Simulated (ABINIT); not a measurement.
# How the atoms of BeH₂ vibrate

BeH₂ (space group Fm3̄m, No. 225), with a = 3.907 Å. The arrows show how the atoms move in two of the vibrations at the zone centre; half a period later all arrows turn round. Modes computed with LDA in ABINIT (a plane-wave cutoff of 1034 eV and 12 × 12 × 12 k-points), at the computed lattice constants.

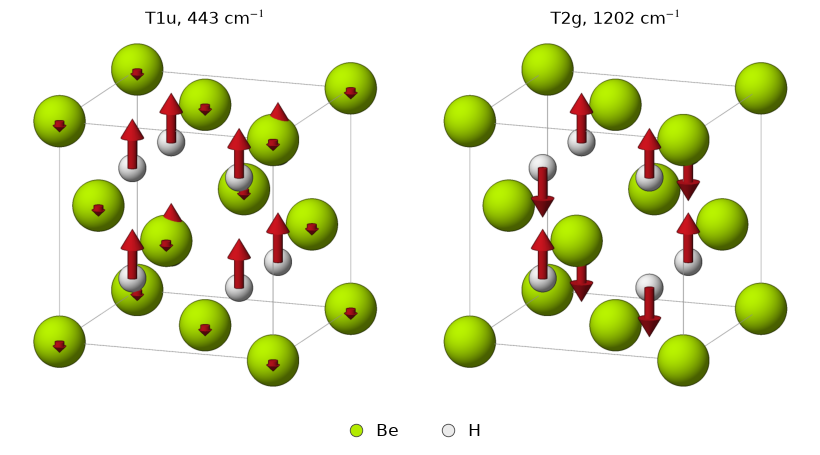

The T1u mode at 443 cm⁻¹ is threefold, so the motion can also point elsewhere; in it H has 82 % of the kinetic energy. The T2g mode at 1202 cm⁻¹ is threefold, so the motion can also point elsewhere; in it the Be atom stays at rest and the H atoms move.

Away from the zone centre this structure has imaginary frequencies with LDA, so it isn't stable at this level.

This is a hypothetical crystal: its structure was drawn up for calculations, not measured.

Measured cost of this study's runs, whether or not they are used above (ABINIT, LDA, BeH2, 3 atoms, k-mesh 12×12×12, cutoff 38 Ha), on shared hosts:

| run | hardware | wall time |
| --- | --- | --- |
| single point | 2 MPI ranks of Intel Xeon at 2.70GHz | 11 s |
| zone-centre linear response | 2 MPI ranks of Intel Xeon at 2.70GHz | 74 s |
| zone-centre analysis | 1 thread of Intel Xeon at 2.70GHz | 0.79 s |

Each time is that of one step. Some steps read the files of earlier runs, which need not all be listed here.
